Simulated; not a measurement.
Redistribution: C4H9Cl + CH2F2O → C4H10O + CHClF2

Gas-phase species: C4H9Cl `CCCCCl`, singlet; CH2F2O `OC(F)F`, singlet; C4H10O (1-butanol) `CCCCO`, singlet; CHClF2 `FC(F)Cl`, singlet. The partners trade Cl for OH; both sit on C, so the bond types are kept.

Shapes, held fixed at every level: PBE0-D4/def2-TZVP. Flexible molecules stand in one conformer, not always the lowest. Programs: an electronic-structure code. The zero-point and thermal change to 298 K, harmonic and unscaled (PBE0-D4/def2-TZVP), is -0.8 kJ/mol.

| level | kind | ΔH(298 K) (kJ/mol) | less CCSD(T)/CBS estimate |
| --- | --- | --- | --- |
| SPW92/def2-TZVPP | LDA | +68.3 | -2.3 |
| PBE-D4/def2-TZVPP | GGA | +64.5 | -6.1 |
| r2SCAN-D4/def2-TZVPP | meta-GGA | +68.6 | -2.0 |
| B3LYP-D4/def2-TZVPP | global hybrid | +68.3 | -2.3 |
| r2SCAN0-D4/def2-TZVPP | global hybrid | +72.8 | +2.2 |
| MP2/def2-SVP | perturbation theory | +80.5 | +9.9 |
| CCSD(T)/def2-SVP | coupled cluster or CI | +77.5 | +6.9 |
| CCSD(T)/CBS estimate | coupled cluster or CI | +70.6 | 0.0 |

The highest level, CCSD(T)/CBS estimate, gives ΔH(298 K) = +70.6 kJ/mol; the levels span +64.5 to +80.5. The column of differences is taken from that level and isn't an error. No measured value is set beside it here. The CBS estimate extrapolates MP2 from def2-TZVPP and def2-QZVPP and adds CCSD(T) − MP2 in the triple-zeta set, cores frozen.

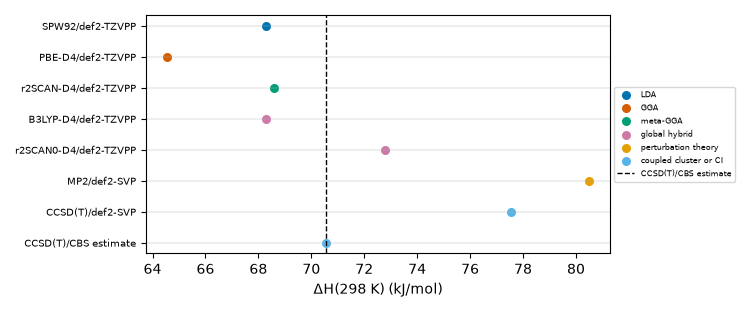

The values of the table, level by level.

Run times: 36 timed runs behind this (inputs of 5 to 15 atoms) needed 0.7 s to 16 min of wall time each (median 3.4 s), on 2 to 4 threads of Arm Neoverse V1 or Intel Xeon 6975P-C (where recorded). Of these: PBE-D4/def2-TZVPP single point (4 runs), 1.4 to 3.2 s each; PBE0-D4/def2-TZVP vibrational analysis (4 runs), 28 s to 3.7 min each. The times give a sense of scale, and aren't a controlled comparison. Some hosts were shared, so the times are rough. The program was a development build.
